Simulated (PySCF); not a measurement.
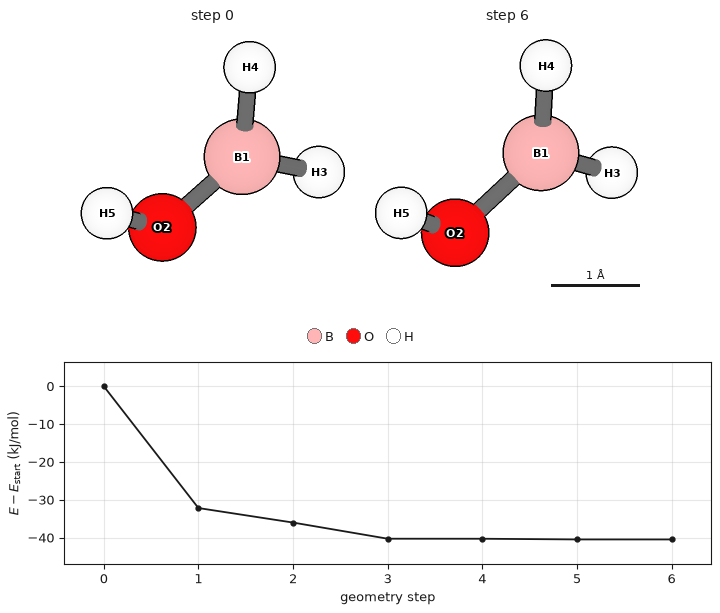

First and last geometry of a relaxation of BH3O, with the history of the run. The picture is a ball-and-stick view, seen from a free direction.

The start comes from GFN2-xTB. Its atoms were then displaced at random by about 0.03 Å.

Method: PBE0-D3(BJ)/def2-SVP geometry optimisation, gas phase (PySCF). 

**Read the history and describe the run.**

It converged. After 6 geometry steps the energy has fallen by 40.5 kJ/mol. The atom that moves furthest after the best rigid fit is B1 (0.069 Å). By element the largest moves are B 0.069 Å, O 0.066 Å, H 0.026 Å. Among the contacts that change: B1–O2 1.231 → 1.345 Å, B1–H4 1.256 → 1.214 Å, B1–H3 1.220 → 1.208 Å. Bond angles that change, for instance: O2–B1–H3 123.4° → 116.7°, B1–O2–H5 120.0° → 113.4°, H3–B1–H4 117.7° → 122.4°. The run took 2.8 s on 1 thread of Arm Neoverse V1 (shared host).
